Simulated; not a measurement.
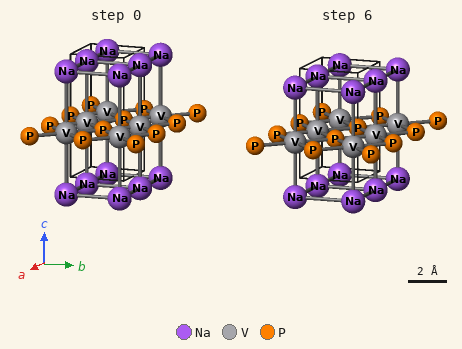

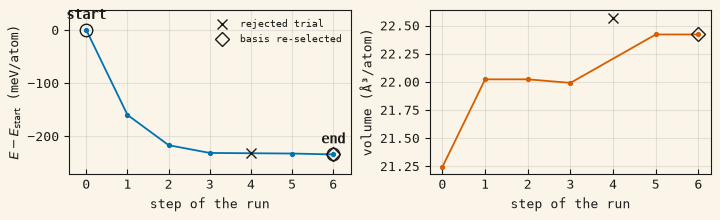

First and last geometry of a relaxation of solid NaVP (a generated structure, set up in P4/mmm) (coarse preliminary run), with the history of the run. Style: ball-and-stick. Shown: the cell of the calculation, repeated 3 × 2 × 1 with one cell outlined, slightly off an axis.

Theory: DFT PBE, scalar-relativistic, plane waves, PAW.

The input:
```yaml
crystal:
  lattice:
    - [3.07125633, 0.0, 0.0]
    - [0.0, 3.07125633, 0.0]
    - [0.0, 0.0, 6.75685935]
  atoms:
    - { symbol: Na, position: [0.5, 0.5, 0.0] }
    - { symbol: V, position: [0.5, 0.5, 0.5], spin: 2.0 }
    - { symbol: P, position: [0.0, 0.0, 0.5] }
basis:
  ecutwfc: 420
kpoints:
  mp_grid: { grid: [6, 6, 4] }
hamiltonian:
  xc: pbe
scf:
  occupations: { method: gaussian, width: 0.1 }
  lower_state_search: "off"
output:
  forces: true
  stress: true
  eigenvalues: true
  populations: true
magnetization:
  spin_polarized: true
relax:
  adjacent_minimum: "off"
  f_tol: 0.04
  max_steps: 70
  cell: { stress_tol: 0.4 }
```

Launched with:
```bash
dft run input.yaml --threads 1 --pin off --max-ram 2560MiB --backend cpu --events-out ev --progress --plain --runs-dir out
```

What do the curves and the structures tell?

It converged. After 4 accepted moves (6 points after the start) the energy has fallen by 234 meV per atom. All forces vanish by symmetry, so only the cell relaxes. Pressure: 12.37 GPa at the start and 0.15 GPa at the end. The line search rejected the trial step at point 4 of the run, counted from 0. At 1 point the geometry stayed and the basis and grid were re-selected for the new cell (energy shift of 1.7 meV per atom at most each time). The atoms keep their places relative to the cell (all moves are under 0.005 Å). Cell: a = b 3.071 → 3.347 Å (+9.0 %), c 6.757 → 6.004 Å (−11.1 %). Volume +5.5 %. Among the contacts that change: Na1–V2 3.378 → 3.002 Å, Na1–Na1 3.071 → 3.347 Å, V2–P3 2.172 → 2.367 Å. The space group stays P4/mmm (No. 123). Cost: 20 s on 1 thread of AMD EPYC 9R14 (Zen 4), on a shared host, peak memory 0.44 GiB.
